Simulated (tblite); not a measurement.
## C8H10F (charge −1): geometry relaxation

The run: geometry relaxation of C8H10F, charge −1. Method and program: GFN2-xTB geometry optimisation, gas phase (tblite 0.8.0).

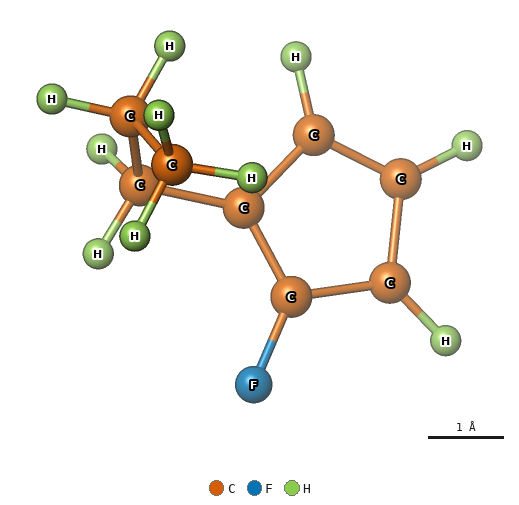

The structure as given in the input (ball-and-stick view, seen at a tilt).

### The input
```
{"job": {"xc": "GFN2-xTB", "basis": "xTB", "kind": "relax"}, "charge": -1, "multiplicity": 1}
C     -2.230900     0.172000     0.686200
C     -1.732500     0.478500    -0.724900
C     -0.568700    -0.445200    -1.145200
C      0.661400    -0.281100    -0.344300
C      1.501500     0.905400    -0.345500
C      2.550400     0.730800     0.463300
C      2.419700    -0.586200     1.024700
C      1.235300    -1.173000     0.494600
F      0.795600    -2.410300     0.782200
H     -3.109900     0.803900     0.917200
H     -1.478900     0.373500     1.443100
H     -2.553200    -0.874300     0.778200
H     -1.426500     1.526600    -0.762900
H     -2.552100     0.348400    -1.425300
H     -0.923300    -1.475200    -1.112900
H     -0.341600    -0.234300    -2.187200
H      1.295400     1.791200    -0.938200
H      3.352400     1.420600     0.668800
H      3.096100    -1.062200     1.720800
```

The first line tells a small driver script what to run in tblite; the rest is the geometry in Å.

Hardware: 1 CPU thread, shared host.

Run as:
```bash
OMP_NUM_THREADS=1 python <driver script> task.json out
```

### Output
```
step      E/eV     max force
  0    -738.13645    3.287
  1    -738.37554    1.529
  2    -738.40995    0.380
  3    -738.41969    0.307
  4    -738.43092    0.216
  5    -738.43437    0.152
  6    -738.43683    0.122
  7    -738.43861    0.121
  8    -738.44062    0.134
  9    -738.44220    0.081
 10    -738.44306    0.058
 11    -738.44349    0.049
 12    -738.44398    0.054
 13    -738.44475    0.086
 14    -738.44571    0.094
 15    -738.44662    0.078
 16    -738.44741    0.065
 17    -738.44817    0.068
 18    -738.44893    0.068
 19    -738.44955    0.056
 20    -738.44996    0.038
 21    -738.44996    0.038
 22    -738.45013    0.032
 23    -738.45055    0.028
 24    -738.45064    0.028
 25    -738.45097    0.059
 26    -738.45122    0.056
 27    -738.45140    0.038
 28    -738.45157    0.041
 29    -738.45181    0.055
 30    -738.45213    0.076
 31    -738.45253    0.066
 32    -738.45296    0.051
 33    -738.45342    0.052
 34    -738.45389    0.058
 35    -738.45433    0.061
 36    -738.45470    0.047
 37    -738.45503    0.047
 38    -738.45535    0.045
 39    -738.45568    0.043
 40    -738.45596    0.043
 41    -738.45618    0.041
 42    -738.45636    0.035
 43    -738.45654    0.035
 44    -738.45670    0.031
 45    -738.45684    0.031
 46    -738.45698    0.029
 47    -738.45716    0.040
 48    -738.45740    0.042
 49    -738.45761    0.032
 50    -738.45773    0.022
 51    -738.45779    0.023
 52    -738.45784    0.021
 53    -738.45789    0.015
 54    -738.45793    0.014
 55    -738.45796    0.012
 56    -738.45798    0.014
 57    -738.45801    0.011
 58    -738.45803    0.011
 59    -738.45805    0.010
 60    -738.45808    0.009
 61    -738.45809    0.010
 62    -738.45811    0.010
 63    -738.45813    0.010
 64    -738.45815    0.009
 65    -738.45816    0.010
 66    -738.45817    0.009
 67    -738.45819    0.010
 68    -738.45821    0.011
 69    -738.45824    0.014
 70    -738.45827    0.012
 71    -738.45831    0.012
 72    -738.45833    0.011
 73    -738.45836    0.013
 74    -738.45840    0.015
 75    -738.45844    0.012
 76    -738.45846    0.009
 77    -738.45848    0.008
 78    -738.45850    0.011
 79    -738.45852    0.011
 80    -738.45853    0.009
 81    -738.45854    0.008
 82    -738.45854    0.008
 83    -738.45856    0.009
 84    -738.45857    0.012
 85    -738.45859    0.011
 86    -738.45861    0.009
 87    -738.45863    0.009
 88    -738.45864    0.010
 89    -738.45866    0.010
 90    -738.45868    0.010
 91    -738.45869    0.010
 92    -738.45872    0.013
 93    -738.45874    0.015
 94    -738.45876    0.012
 95    -738.45878    0.009
 96    -738.45879    0.007
 97    -738.45880    0.009
 98    -738.45882    0.012
 99    -738.45883    0.011
100    -738.45885    0.008
101    -738.45886    0.008
102    -738.45887    0.007
103    -738.45887    0.006
104    -738.45888    0.007
105    -738.45889    0.008
106    -738.45890    0.009
107    -738.45891    0.006
108    -738.45891    0.005
109    -738.45892    0.005
110    -738.45892    0.006
111    -738.45893    0.007
112    -738.45893    0.005
113    -738.45893    0.005
114    -738.45894    0.005
115    -738.45894    0.004
```

### Trajectory as extended XYZ (Å, eV, eV/Å), 12 frames, from step=0 to step=115
```
19
Properties=species:S:1:pos:R:3:forces:R:3 step=0 energy=-738.13645
C    -2.2309    0.1720    0.6862   -0.6690   0.0810   0.0770
C    -1.7325    0.4785   -0.7249    0.2390  -0.1680   0.4100
C    -0.5687   -0.4452   -1.1452   -0.5480   0.2350  -0.1620
C     0.6614   -0.2811   -0.3443    0.2660   2.3080  -0.8030
C     1.5015    0.9054   -0.3455   -2.6560  -0.5800  -1.5940
C     2.5504    0.7308    0.4633    1.0510  -2.2960   1.8770
C     2.4197   -0.5862    1.0247   -0.3460   0.3030  -0.4020
C     1.2353   -1.1730    0.4946    2.6590   1.5770   1.1160
F     0.7956   -2.4103    0.7822   -0.4770  -1.3120   0.3100
H    -3.1099    0.8039    0.9172    0.2910  -0.2020  -0.0620
H    -1.4789    0.3735    1.4431    0.1700  -0.0760  -0.1690
H    -2.5532   -0.8743    0.7782    0.2000   0.2530  -0.0740
H    -1.4265    1.5266   -0.7629    0.1490  -0.0670  -0.0350
H    -2.5521    0.3484   -1.4253   -0.2980  -0.0300  -0.2140
H    -0.9233   -1.4752   -1.1129   -0.0310  -0.2060   0.1660
H    -0.3416   -0.2343   -2.1872   -0.0180   0.1540  -0.4750
H     1.2954    1.7912   -0.9382   -0.1070  -0.0490  -0.0410
H     3.3524    1.4206    0.6688    0.1070   0.0520   0.0690
H     3.0961   -1.0622    1.7208    0.0190   0.0240   0.0040
19
Properties=species:S:1:pos:R:3:forces:R:3 step=10 energy=-738.44306
C    -2.2450    0.1727    0.6803    0.0100  -0.0080   0.0220
C    -1.7506    0.4723   -0.7281   -0.0180   0.0150   0.0280
C    -0.5893   -0.4371   -1.1571   -0.0230  -0.0060  -0.0020
C     0.6611   -0.2350   -0.3574   -0.0160   0.0200  -0.0010
C     1.4764    0.9049   -0.3598    0.0070   0.0260  -0.0180
C     2.5553    0.6904    0.4896   -0.0080   0.0050   0.0100
C     2.4357   -0.5889    1.0399   -0.0110   0.0190  -0.0070
C     1.2738   -1.1328    0.5118    0.0140   0.0050  -0.0020
F     0.7999   -2.4144    0.7964   -0.0220   0.0130  -0.0020
H    -3.1034    0.7996    0.9317    0.0320  -0.0050   0.0230
H    -1.4487    0.3598    1.3956    0.0350  -0.0220  -0.0130
H    -2.5414   -0.8714    0.7685    0.0020   0.0000  -0.0170
H    -1.4056    1.5083   -0.7697   -0.0340   0.0150  -0.0180
H    -2.5871    0.3630   -1.4322    0.0380   0.0040  -0.0120
H    -0.9050   -1.4817   -1.0819   -0.0230  -0.0340   0.0200
H    -0.3937   -0.2257   -2.2184    0.0350  -0.0360  -0.0290
H     1.2868    1.7965   -0.9437    0.0240   0.0300   0.0080
H     3.3573    1.3907    0.6929   -0.0280  -0.0210  -0.0010
H     3.1138   -1.0620    1.7343   -0.0130  -0.0190   0.0100
19
Properties=species:S:1:pos:R:3:forces:R:3 step=20 energy=-738.44996
C    -2.2219    0.1640    0.6749    0.0050  -0.0120   0.0280
C    -1.7568    0.4764   -0.7405    0.0090  -0.0010   0.0250
C    -0.5954   -0.4377   -1.1594   -0.0060  -0.0070  -0.0140
C     0.6564   -0.2166   -0.3658   -0.0210   0.0020   0.0140
C     1.4776    0.9204   -0.3596   -0.0040  -0.0160  -0.0130
C     2.5490    0.6943    0.4964   -0.0030   0.0030   0.0080
C     2.4204   -0.5849    1.0429   -0.0130   0.0050   0.0020
C     1.2589   -1.1186    0.5067    0.0010  -0.0040  -0.0010
F     0.7699   -2.3940    0.7924   -0.0180  -0.0010  -0.0140
H    -3.0563    0.7994    0.9765    0.0090   0.0280  -0.0200
H    -1.3955    0.3160    1.3639    0.0380  -0.0040   0.0020
H    -2.5346   -0.8757    0.7518   -0.0190  -0.0220  -0.0150
H    -1.4218    1.5154   -0.7837   -0.0010   0.0050  -0.0270
H    -2.5940    0.3604   -1.4428    0.0140  -0.0030   0.0300
H    -0.9142   -1.4787   -1.0439    0.0130  -0.0170   0.0020
H    -0.4004   -0.2728   -2.2290    0.0010   0.0310  -0.0210
H     1.3067    1.8224   -0.9336   -0.0210  -0.0090  -0.0130
H     3.3526    1.3881    0.7069    0.0150   0.0200   0.0070
H     3.0895   -1.0684    1.7385    0.0020  -0.0010   0.0190
19
Properties=species:S:1:pos:R:3:forces:R:3 step=31 energy=-738.45253
C    -2.2072    0.1645    0.6823   -0.0040  -0.0130   0.0110
C    -1.7525    0.4711   -0.7374    0.0100  -0.0160   0.0150
C    -0.5925   -0.4383   -1.1683   -0.0030  -0.0080  -0.0140
C     0.6560   -0.2215   -0.3712   -0.0110   0.0290   0.0140
C     1.4722    0.9180   -0.3637    0.0310  -0.0060  -0.0010
C     2.5398    0.6972    0.4999   -0.0090  -0.0160   0.0120
C     2.4102   -0.5820    1.0509   -0.0270   0.0490  -0.0350
C     1.2523   -1.1196    0.5081    0.0390   0.0150   0.0040
F     0.7594   -2.3949    0.7852    0.0020  -0.0160   0.0160
H    -3.0252    0.8214    0.9834    0.0150  -0.0020   0.0250
H    -1.3742    0.2929    1.3692    0.0190   0.0100  -0.0330
H    -2.5448   -0.8683    0.7529   -0.0190  -0.0060   0.0110
H    -1.4178    1.5103   -0.7920   -0.0300  -0.0100  -0.0140
H    -2.6000    0.3459   -1.4258    0.0330   0.0290   0.0050
H    -0.9024   -1.4829   -1.0653   -0.0260  -0.0100  -0.0150
H    -0.3975   -0.2522   -2.2345   -0.0020  -0.0060  -0.0220
H     1.2940    1.8140   -0.9463    0.0240  -0.0140   0.0190
H     3.3436    1.3930    0.7110   -0.0240  -0.0100   0.0040
H     3.0771   -1.0593    1.7539   -0.0180   0.0020  -0.0010
19
Properties=species:S:1:pos:R:3:forces:R:3 step=41 energy=-738.45618
C    -2.1757    0.1585    0.6938   -0.0020   0.0070  -0.0070
C    -1.7523    0.4579   -0.7379    0.0060  -0.0050  -0.0020
C    -0.5926   -0.4419   -1.1927    0.0140   0.0070  -0.0040
C     0.6547   -0.2306   -0.3897   -0.0100   0.0170   0.0200
C     1.4672    0.9125   -0.3751    0.0100  -0.0020  -0.0010
C     2.5192    0.7042    0.5097   -0.0030   0.0000   0.0050
C     2.3847   -0.5704    1.0674   -0.0020  -0.0010   0.0000
C     1.2405   -1.1189    0.5078   -0.0020   0.0020  -0.0060
F     0.7529   -2.3958    0.7910   -0.0050   0.0110  -0.0040
H    -2.9437    0.8572    1.0293    0.0030   0.0120   0.0180
H    -1.3089    0.2425    1.3452   -0.0010  -0.0160  -0.0140
H    -2.5719   -0.8527    0.7770    0.0360  -0.0070  -0.0190
H    -1.4252    1.4991   -0.8020   -0.0080  -0.0100   0.0030
H    -2.6098    0.3319   -1.4127    0.0020   0.0020   0.0090
H    -0.9015   -1.4902   -1.1210   -0.0020   0.0120   0.0300
H    -0.3984   -0.2266   -2.2534   -0.0050  -0.0080  -0.0210
H     1.2995    1.8063   -0.9638    0.0000  -0.0200   0.0030
H     3.3136    1.4071    0.7314   -0.0170  -0.0140   0.0020
H     3.0379   -1.0409    1.7882   -0.0130   0.0110  -0.0120
19
Properties=species:S:1:pos:R:3:forces:R:3 step=52 energy=-738.45784
C    -2.1526    0.1535    0.6941    0.0020   0.0040  -0.0020
C    -1.7529    0.4605   -0.7423    0.0060  -0.0070  -0.0030
C    -0.5948   -0.4395   -1.2009    0.0050  -0.0030  -0.0010
C     0.6510   -0.2270   -0.3965   -0.0020  -0.0050  -0.0040
C     1.4651    0.9143   -0.3792   -0.0030  -0.0060  -0.0040
C     2.5082    0.7073    0.5159   -0.0010   0.0030  -0.0010
C     2.3677   -0.5654    1.0751    0.0000  -0.0110   0.0110
C     1.2283   -1.1146    0.5074   -0.0120   0.0000  -0.0060
F     0.7363   -2.3901    0.7905   -0.0020   0.0200  -0.0060
H    -2.8994    0.8599    1.0598   -0.0070  -0.0050   0.0000
H    -1.2680    0.2135    1.3239   -0.0020  -0.0050   0.0000
H    -2.5588   -0.8544    0.7695    0.0100   0.0040   0.0060
H    -1.4328    1.5035   -0.8099    0.0080  -0.0120   0.0000
H    -2.6168    0.3294   -1.4074   -0.0010   0.0040   0.0080
H    -0.9046   -1.4865   -1.1152   -0.0040   0.0080  -0.0050
H    -0.4042   -0.2342   -2.2646   -0.0020  -0.0040   0.0030
H     1.3042    1.8029   -0.9763    0.0000   0.0080   0.0050
H     3.2992    1.4097    0.7467    0.0090   0.0080  -0.0040
H     3.0149   -1.0336    1.8019   -0.0040  -0.0010   0.0040
19
Properties=species:S:1:pos:R:3:forces:R:3 step=62 energy=-738.45811
C    -2.1463    0.1510    0.6950    0.0020   0.0040   0.0020
C    -1.7509    0.4596   -0.7423    0.0000  -0.0020   0.0050
C    -0.5950   -0.4407   -1.2044   -0.0050   0.0020  -0.0020
C     0.6508   -0.2255   -0.4008   -0.0030  -0.0030  -0.0060
C     1.4658    0.9152   -0.3818   -0.0040  -0.0020  -0.0030
C     2.5061    0.7080    0.5167   -0.0030  -0.0010  -0.0010
C     2.3621   -0.5639    1.0776   -0.0010  -0.0020   0.0000
C     1.2237   -1.1119    0.5066   -0.0030   0.0020  -0.0010
F     0.7264   -2.3848    0.7894    0.0020   0.0020   0.0020
H    -2.8933    0.8560    1.0634   -0.0040  -0.0080  -0.0020
H    -1.2604    0.2111    1.3229    0.0000   0.0000  -0.0010
H    -2.5503   -0.8578    0.7714    0.0060   0.0080   0.0000
H    -1.4268    1.5012   -0.8101   -0.0070  -0.0040   0.0040
H    -2.6185    0.3315   -1.4034    0.0070   0.0040   0.0010
H    -0.9056   -1.4872   -1.1169    0.0060   0.0010  -0.0020
H    -0.4072   -0.2372   -2.2688    0.0020   0.0030   0.0010
H     1.3063    1.8066   -0.9752    0.0000  -0.0020  -0.0070
H     3.2983    1.4100    0.7455    0.0020  -0.0020   0.0040
H     3.0051   -1.0321    1.8077    0.0030  -0.0010   0.0060
19
Properties=species:S:1:pos:R:3:forces:R:3 step=73 energy=-738.45836
C    -2.1392    0.1476    0.6983    0.0030   0.0000   0.0050
C    -1.7486    0.4601   -0.7398   -0.0080  -0.0010   0.0090
C    -0.5946   -0.4388   -1.2098   -0.0110   0.0030  -0.0030
C     0.6521   -0.2266   -0.4083   -0.0010   0.0060   0.0000
C     1.4684    0.9130   -0.3896    0.0040   0.0020   0.0040
C     2.5029    0.7079    0.5165    0.0000  -0.0050  -0.0010
C     2.3529   -0.5615    1.0820    0.0050   0.0050  -0.0040
C     1.2172   -1.1100    0.5064    0.0050   0.0060   0.0060
F     0.7152   -2.3801    0.7920   -0.0010  -0.0070   0.0030
H    -2.8955    0.8428    1.0667    0.0060  -0.0070  -0.0050
H    -1.2533    0.2195    1.3249   -0.0030   0.0020   0.0010
H    -2.5295   -0.8663    0.7777    0.0040   0.0060  -0.0100
H    -1.4247    1.5021   -0.8032   -0.0040  -0.0070  -0.0040
H    -2.6181    0.3357   -1.3989    0.0020  -0.0010   0.0020
H    -0.9036   -1.4858   -1.1257   -0.0080  -0.0040   0.0000
H    -0.4103   -0.2312   -2.2738    0.0040   0.0080  -0.0060
H     1.3120    1.8007   -0.9897    0.0100  -0.0020   0.0030
H     3.2957    1.4084    0.7496   -0.0100  -0.0030  -0.0080
H     2.9912   -1.0281    1.8173    0.0020   0.0000   0.0070
19
Properties=species:S:1:pos:R:3:forces:R:3 step=83 energy=-738.45856
C    -2.1329    0.1446    0.7008   -0.0010  -0.0020   0.0040
C    -1.7484    0.4610   -0.7377   -0.0060  -0.0010   0.0040
C    -0.5955   -0.4358   -1.2141   -0.0010   0.0020  -0.0010
C     0.6517   -0.2277   -0.4119    0.0050   0.0050   0.0010
C     1.4710    0.9098   -0.3950    0.0080   0.0040   0.0030
C     2.5016    0.7062    0.5155    0.0030  -0.0020   0.0020
C     2.3470   -0.5602    1.0860    0.0010   0.0030   0.0000
C     1.2119   -1.1085    0.5088    0.0020   0.0030   0.0030
F     0.7078   -2.3774    0.7969   -0.0030   0.0000   0.0040
H    -2.8977    0.8304    1.0691    0.0030  -0.0030   0.0000
H    -1.2482    0.2265    1.3277   -0.0010   0.0010  -0.0030
H    -2.5106   -0.8740    0.7784   -0.0010   0.0010   0.0000
H    -1.4266    1.5035   -0.8013   -0.0030  -0.0020  -0.0010
H    -2.6207    0.3359   -1.3928    0.0000  -0.0010  -0.0040
H    -0.9061   -1.4829   -1.1364   -0.0010  -0.0020   0.0000
H    -0.4114   -0.2210   -2.2765    0.0040   0.0030  -0.0060
H     1.3231    1.7952   -1.0005   -0.0060  -0.0030   0.0010
H     3.2934    1.4078    0.7482    0.0000  -0.0070  -0.0040
H     2.9809   -1.0240    1.8273   -0.0020   0.0000  -0.0020
19
Properties=species:S:1:pos:R:3:forces:R:3 step=94 energy=-738.45876
C    -2.1287    0.1382    0.7024   -0.0020  -0.0010   0.0030
C    -1.7528    0.4597   -0.7371   -0.0020   0.0010   0.0030
C    -0.5948   -0.4280   -1.2180    0.0030   0.0000   0.0000
C     0.6499   -0.2237   -0.4108    0.0070   0.0050  -0.0030
C     1.4774    0.9079   -0.4003    0.0080   0.0050   0.0030
C     2.5067    0.7026    0.5115    0.0000  -0.0050   0.0050
C     2.3421   -0.5591    1.0899   -0.0030  -0.0020   0.0050
C     1.2029   -1.1026    0.5160    0.0010   0.0010  -0.0030
F     0.6899   -2.3663    0.8120   -0.0020   0.0030   0.0020
H    -2.9021    0.8125    1.0736    0.0000   0.0000  -0.0010
H    -1.2429    0.2332    1.3259   -0.0030  -0.0020   0.0000
H    -2.4905   -0.8859    0.7812   -0.0030   0.0000   0.0010
H    -1.4398    1.5049   -0.8003    0.0000   0.0030  -0.0010
H    -2.6254    0.3284   -1.3907   -0.0040  -0.0010   0.0030
H    -0.9032   -1.4765   -1.1514    0.0040  -0.0050   0.0010
H    -0.4072   -0.2020   -2.2775    0.0000   0.0000  -0.0040
H     1.3328    1.7911   -1.0096    0.0050   0.0000  -0.0040
H     3.3058    1.3976    0.7392   -0.0100  -0.0030  -0.0050
H     2.9702   -1.0226    1.8363    0.0030   0.0010  -0.0060
19
Properties=species:S:1:pos:R:3:forces:R:3 step=104 energy=-738.45888
C    -2.1273    0.1337    0.7043   -0.0010  -0.0010  -0.0020
C    -1.7556    0.4575   -0.7359    0.0010   0.0000  -0.0010
C    -0.5934   -0.4233   -1.2207    0.0000   0.0000   0.0020
C     0.6504   -0.2197   -0.4119    0.0000   0.0040  -0.0030
C     1.4834    0.9078   -0.4041    0.0020   0.0030   0.0000
C     2.5096    0.7006    0.5105    0.0030  -0.0050  -0.0010
C     2.3381   -0.5581    1.0931   -0.0020  -0.0040   0.0000
C     1.1972   -1.0980    0.5193   -0.0020   0.0030  -0.0040
F     0.6750   -2.3568    0.8203    0.0060   0.0040   0.0000
H    -2.9037    0.8040    1.0763    0.0010   0.0010   0.0010
H    -1.2410    0.2333    1.3264   -0.0030  -0.0020   0.0010
H    -2.4840   -0.8921    0.7837   -0.0010  -0.0010   0.0000
H    -1.4486    1.5045   -0.7996    0.0000   0.0010   0.0010
H    -2.6294    0.3219   -1.3872    0.0010  -0.0020   0.0010
H    -0.8970   -1.4737   -1.1594   -0.0020   0.0000  -0.0010
H    -0.4057   -0.1911   -2.2790   -0.0030  -0.0010   0.0040
H     1.3456    1.7890   -1.0178    0.0000   0.0010  -0.0030
H     3.3110    1.3933    0.7360    0.0010  -0.0010   0.0010
H     2.9658   -1.0234    1.8384   -0.0010   0.0010   0.0050
19
Properties=species:S:1:pos:R:3:forces:R:3 step=115 energy=-738.45894
C    -2.1283    0.1302    0.7054    0.0010  -0.0010  -0.0020
C    -1.7572    0.4565   -0.7343    0.0010   0.0010  -0.0020
C    -0.5927   -0.4202   -1.2213   -0.0020   0.0000   0.0000
C     0.6520   -0.2164   -0.4140   -0.0020   0.0000  -0.0010
C     1.4892    0.9081   -0.4081   -0.0030  -0.0020   0.0000
C     2.5134    0.6992    0.5084    0.0010   0.0010  -0.0010
C     2.3364   -0.5572    1.0943    0.0000   0.0000   0.0010
C     1.1947   -1.0944    0.5200   -0.0020   0.0020   0.0000
F     0.6687   -2.3508    0.8234    0.0000   0.0000   0.0000
H    -2.9063    0.7986    1.0779    0.0010   0.0010   0.0000
H    -1.2427    0.2306    1.3281    0.0000  -0.0010   0.0020
H    -2.4830   -0.8964    0.7836   -0.0020  -0.0030  -0.0010
H    -1.4539    1.5047   -0.7974    0.0000   0.0010   0.0010
H    -2.6305    0.3179   -1.3856    0.0010   0.0030   0.0000
H    -0.8946   -1.4711   -1.1615    0.0010   0.0000  -0.0020
H    -0.4074   -0.1856   -2.2795    0.0000  -0.0010   0.0030
H     1.3555    1.7884   -1.0242    0.0000  -0.0020  -0.0010
H     3.3169    1.3893    0.7341    0.0020   0.0020  -0.0010
H     2.9599   -1.0220    1.8434    0.0030  -0.0010   0.0020
```

### Key numbers

| quantity | value |
| --- | --- |
| outcome | converged |
| total energy | −738.4589 eV |
| wall time | 0.54 s |
| peak memory | 0.18 GiB |

Hardware used: one thread of Arm Neoverse V2. The machine was shared with other jobs.
